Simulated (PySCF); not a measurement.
The calculation's input:

```
{"job": {"kind": "nmr", "xc": "PBE0", "basis": "pcSseg-1"}, "charge": 0, "multiplicity": 1}
C     -0.790877    -1.120278     1.231168
C     -0.225637    -0.223691     0.136478
C     -0.739840    -0.680717    -1.232258
C     -0.585110     1.193346     0.364548
N     -0.304854     2.084008    -0.491651
Si     1.714297    -0.249797     0.093880
O      2.154071     0.951613    -0.887464
H     -0.437635    -0.808759     2.212004
H     -0.477628    -2.149241     1.071147
H     -1.881154    -1.094322     1.233189
H     -0.376836    -0.023238    -2.016833
H     -1.830100    -0.661387    -1.249878
H     -0.412112    -1.696112    -1.443068
H     -1.060897     1.417792     1.329360
H     -0.574925     3.031238    -0.240159
H      2.151944    -1.516025    -0.481022
H      2.222079    -0.037144     1.450129
H      1.446457     1.589030    -1.091226
```

Launched as:

```sh
OMP_NUM_THREADS=1 python probes_run.py task.json out
```

Geometry: GFN2-xTB.

Method: PBE0/pcSseg-1, SCF density, gas phase, non-relativistic (PySCF).

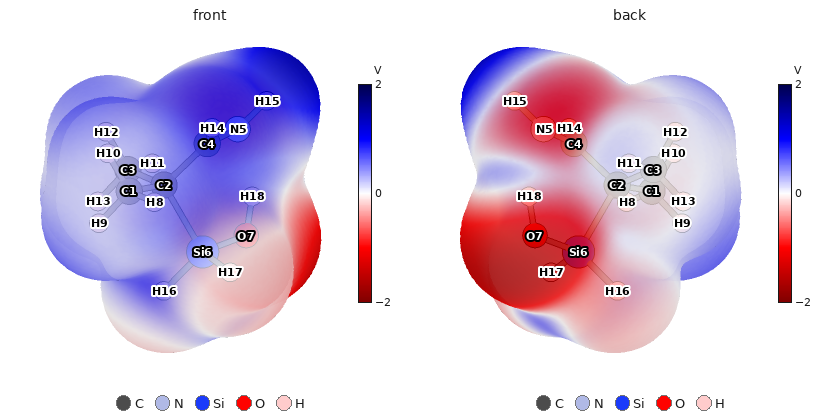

C₄H₁₁NOSi (SMILES [H]/N=C/C(C)(C)[SiH2]O). The molecular electrostatic potential painted on the density surface at 0.001 e/bohr³, seen from the front and from behind; the colour scale runs from red (negative) to blue (positive).

> Which sites attract a positive test charge, and which a negative one?

A positive charge is drawn to the negative regions and a negative charge to the positive ones. The most negative region (about −1.6 V) lies over O7, the most positive (about +1.4 V) over H15. O7 is a likely acceptor of a hydrogen bond.

> What dipole moment does the calculation give?

Its dipole moment is 3.12 D.

The PBE0/pcSseg-1 NMR shielding run behind this (18 atoms in its input) took 49 s of wall time on one thread of Arm Neoverse V1, with a peak memory of 0.82 GiB. The host was shared with other jobs, which can slow a run.
